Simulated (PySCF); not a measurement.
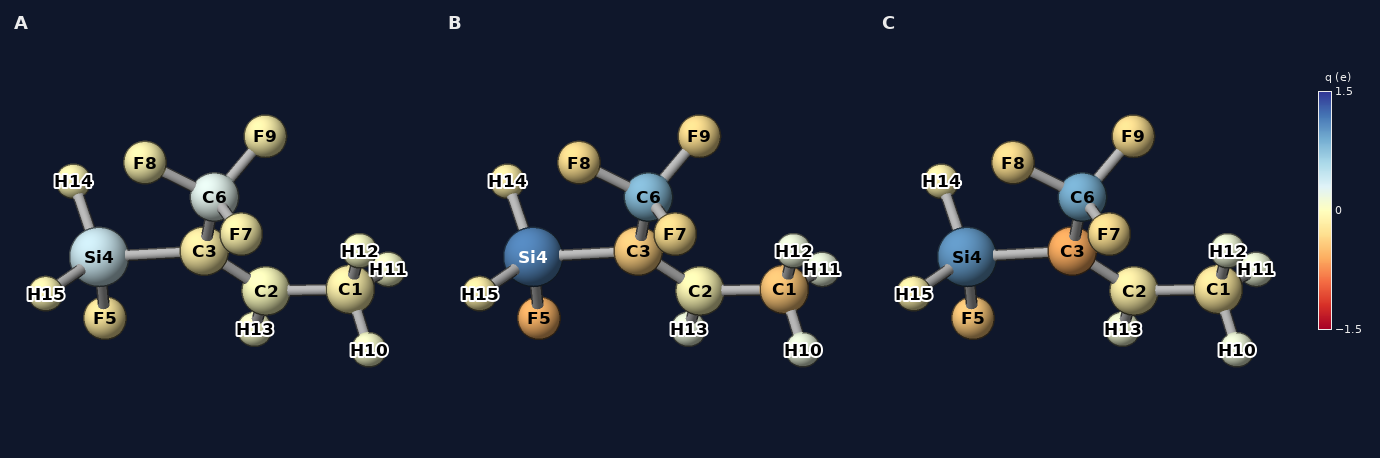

Atomic charges of one calculation by 3 schemes, on one colour scale. The computed structure is the end point of a GFN2-xTB optimisation. No frequency run is at hand to confirm it as a minimum. Computed with PBE0/pcSseg-1 (PySCF 2.14.0).

**The schemes are Hirshfeld, IAO, Mulliken. Which panel shows which?**

A Hirshfeld, B IAO, C Mulliken.

List the charges (e), one line for each set of equivalent atoms.

```csv
atom,Hirshfeld,IAO,Mulliken
C1,−0.11,−0.43,−0.20
C2,0.00,−0.06,−0.13
C3,−0.15,−0.39,−0.59
Si4,0.41,1.10,1.00
F5,−0.20,−0.54,−0.43
C6,0.25,0.80,0.86
"F7, F9",−0.10,−0.28,−0.27
F8,−0.08,−0.28,−0.28
"H10, H11",0.06,0.17,0.14
H12,0.04,0.16,0.14
H13,0.05,0.16,0.12
"H14, H15",−0.07,−0.14,−0.11
```

The geometry is semi-empirical. Around Si such bond lengths and angles can be off by a tenth of an ångström or more and by several degrees, and values that hang on the shape move with them.

Time and hardware: the PBE0/pcSseg-1 NMR shielding run behind this (15 atoms in its input) took 52 s on one thread (processor not recorded).
